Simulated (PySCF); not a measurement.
**C7H8FN2, doublet, SMILES `N#C[CH]1C[CH]([NH])[C@]12C[CH]2F`: what the electrons do**

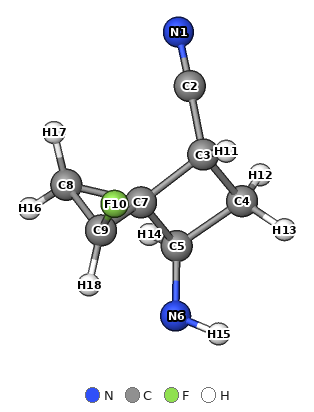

The molecule, with its atoms numbered as below. No frequency check shows the geometry to be a minimum.

Coordinates in Å:

```
N1       3.1198    0.5072   -0.3924
C2       2.1266    0.2172    0.0937
C3       0.8681   -0.1604    0.6768
C4       0.5807   -1.6798    0.6201
C5      -0.5410   -1.4601   -0.4271
N6      -1.8292   -1.8852   -0.2439
C7      -0.3240    0.0881   -0.2360
C8      -0.5132    1.1730   -1.2451
C9      -1.3931    1.1039   -0.0329
F10     -1.2061    2.0231    0.9556
H11      0.7760    0.2965    1.6664
H12      1.4137   -2.2849    0.2694
H13      0.2089   -2.0773    1.5631
H14     -0.2329   -1.7022   -1.4539
H15     -2.0167   -2.1936    0.7071
H16     -0.9573    0.9299   -2.1977
H17      0.2421    1.9452   -1.2835
H18     -2.4379    0.8337   -0.1146
```

## 1. Bonding charge

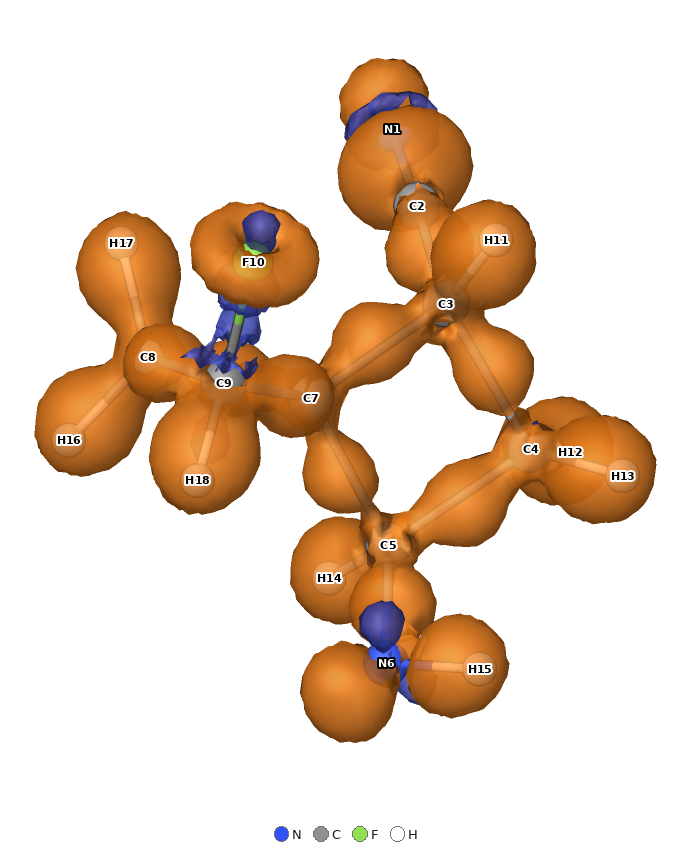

Deformation density (molecule less spherical, spin-averaged free atoms at the same positions), surfaces at ±0.17 e/Å³; orange: gain, blue: loss.

Level of theory: TPSSh/6-311G** (PySCF), at a geometry from GFN2-xTB. The stability of the open-shell solution wasn't checked. GFN2-xTB doesn't know the spin state, so this open-shell geometry is rough.

> How much density has each bond gained at its critical point, relative to the free atoms?

The five largest and four smallest: N1–C2: +0.91 e/Å³ at the bond critical point (bond length 1.14 Å, Mayer order 3.0). N6–H15: +0.84 e/Å³ at the bond critical point (bond length 1.02 Å, Mayer order 0.9). C9–H18: +0.78 e/Å³ at the bond critical point (bond length 1.08 Å, Mayer order 1.0). C4–H12: +0.71 e/Å³ at the bond critical point (bond length 1.09 Å, Mayer order 1.0). C3–H11: +0.70 e/Å³ at the bond critical point (bond length 1.09 Å, Mayer order 0.9). C8–C9: +0.38 e/Å³ at the bond critical point (bond length 1.50 Å, Mayer order 0.9). C5–C7: +0.36 e/Å³ at the bond critical point (bond length 1.57 Å, Mayer order 0.8). C7–C8: +0.35 e/Å³ at the bond critical point (bond length 1.49 Å, Mayer order 0.9). C9–F10: −0.11 e/Å³ at the bond critical point (bond length 1.36 Å, Mayer order 1.0); up to 0.6 Å beside the axis the gain reaches +0.18 e/Å³. In all, 4.1 electrons gather in the regions of gain relative to the promolecule. A small or negative value marks a very polar bond, one between electron-rich atoms, whose free-atom densities already overlap strongly, a long bond to a heavier atom, or a closed-shell contact such as a hydrogen bond.

> Where do the Hirshfeld charges lie?

The highest Hirshfeld charge is on H15 (+0.10 e), the lowest on N1 (−0.23 e).

## 2. Bond critical points

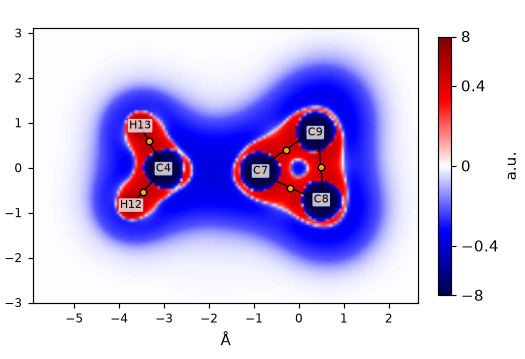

Negative Laplacian of the density (−∇²ρ) in the plane of C4, C7, C8, C9, H12 and H13 (red positive, blue negative, colour scale in a.u., logarithmic beyond ±0.04), with bond paths and bond critical points (dots).

> Sort the bonds in the plane by the sign of ∇²ρ at their critical points.

Concentrated (∇²ρ < 0): C4–H12 (−0.95 a.u.); C4–H13 (−0.94 a.u.); C7–C9 (−0.49 a.u.); C8–C9 (−0.47 a.u.); C7–C8 (−0.45 a.u.). At none is it depleted.

> Where along C4–H12 does the critical point lie?

0.69 Å from C4 and 0.39 Å from H12.

## 3. Local ionisation energy

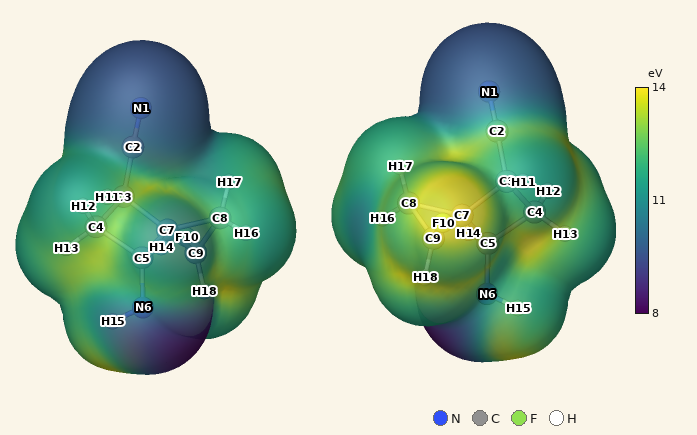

Average local ionisation energy on the surface of electron density 0.001 a.u. (back view left, front view right).

> Where are the most loosely bound electrons on this surface?

The lowest value is 8.1 eV, 1.9 Å from N6. Further minima include 9.6 eV, 1.9 Å from N1; 10.6 eV, off the C8–C9 bond (2.0 to 2.2 Å from its atoms); 10.6 eV, 1.4 Å from H14. For comparison, the highest occupied orbital lies at −6.8 eV.

> What volume does the surface enclose, and what is the dipole moment?

About 173 Å³; the dipole moment is 3.2 D.

## 4. Spin density

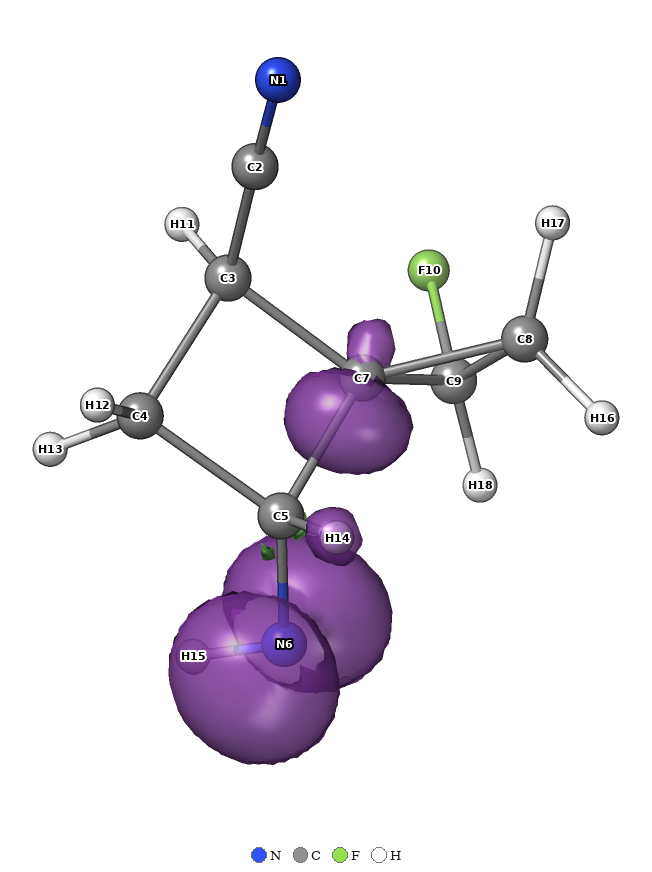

Spin density ρα − ρβ at ±0.05 e/Å³ (purple: excess α, green: excess β).

> Where is the unpaired spin?

Hirshfeld spin populations: N6 +0.74, C7 +0.10 and C5 +0.04. ⟨S²⟩ = 0.76, as for a pure state.

## 5. In an electric field

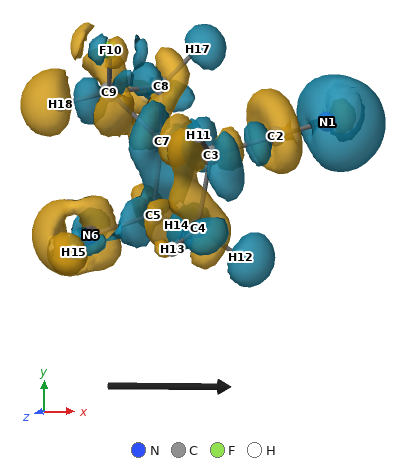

Change of the electron density in a uniform field of 0.21 V/Å along +x (arrow), surfaces at ±0.002 e/Å³ (yellow: gain, teal: loss).

PySCF calculation, B3LYP/6-31+G*, gas phase; geometry: GFN2-xTB. The basis has diffuse s and p functions alone, which still leaves polarisabilities too small, most of all across bonds. The stability of the open-shell solution wasn't checked. GFN2-xTB doesn't know the spin state, so this open-shell geometry is rough.

The field was applied in both directions; the picture shows the one opposite to the script's first.

> How large is the response?

The induced dipole is 1.01 D (along the field); α along this axis, from the fields in both directions, is 99 bohr³ (14.7 Å³).

## 6. Removing or adding an electron

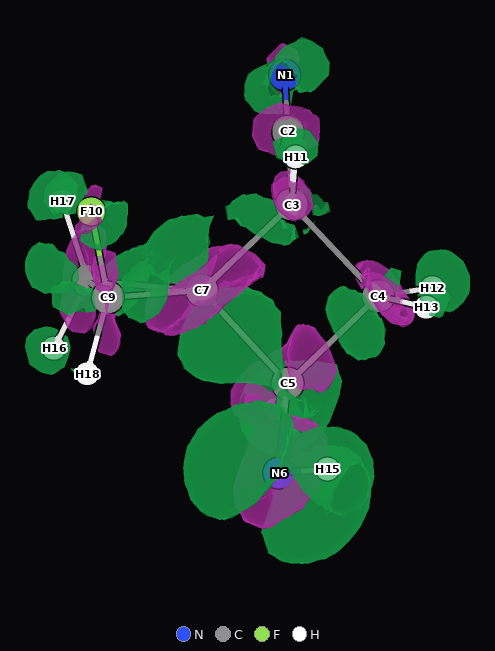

Fukui function f⁻ = ρ(N) − ρ(N−1) at fixed geometry, surfaces at ±0.03 e/Å³ (green positive, purple negative).

Method: CAM-B3LYP/def2-SVP; geometry: GFN2-xTB; program: PySCF. GFN2-xTB doesn't know the spin state, so this open-shell geometry is rough.

> Which atoms respond most to the removal of an electron?

f⁻ (Hirshfeld-condensed) is largest on N6 (0.26); the vertical ionisation energy is 9.82 eV (to the singlet cation, which needn't be its lowest state). Condensed values hint at sites of electrophilic attack but needn't mark the atom that reacts. Orbital relaxation makes it negative in places (0.34 e in all).

Timing: 3 timed runs behind this (inputs of 18 atoms) needed 5.3 to 5.7 min of wall time each, on one thread of Intel Xeon at 2.5 GHz (Skylake/Cascade Lake). The hosts were shared, so the times are rough.
